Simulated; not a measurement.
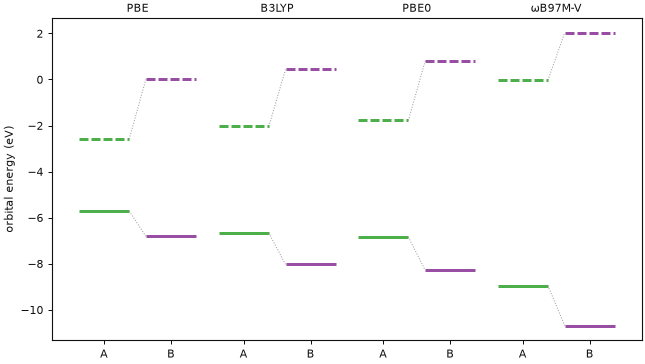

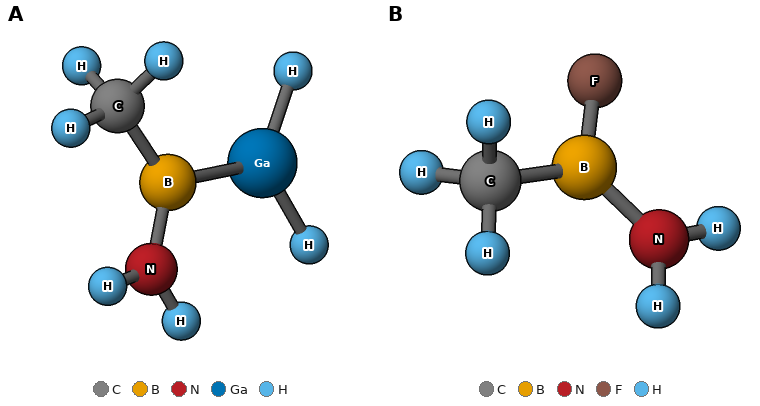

One change: A, CH₇BGaN (SMILES C[B](N)[GaH2]), becomes B, CH₅BFN (SMILES CB(N)F). GaH₂ on B is replaced by F. HOMO (solid) and LUMO (dashed) computed in def2-TZVPP at PBE0-D4/def2-TZVP geometries, both minima by their frequencies, gas phase. Empty levels above zero depend strongly on the basis.

Q: What does the change do to HOMO and LUMO?

A: PBE: the HOMO falls by 1.10 eV, the LUMO rises by 2.62 eV, and the separation goes from 3.14 to 6.85 eV. B3LYP: the HOMO falls by 1.36 eV, the LUMO rises by 2.47 eV, and the separation goes from 4.64 to 8.47 eV. PBE0: the HOMO falls by 1.44 eV, the LUMO rises by 2.57 eV, and the separation goes from 5.06 to 9.07 eV. ωB97M-V: the HOMO falls by 1.73 eV, the LUMO rises by 2.05 eV, and the separation goes from 8.93 to 12.71 eV.

Q: Do the functionals agree on the effect?

A: They agree on the direction for both levels; the HOMO shift lies between −1.73 and −1.10 eV and the LUMO shift between 2.05 and 2.62 eV, while the separations themselves differ by up to 5.9 eV between functionals.
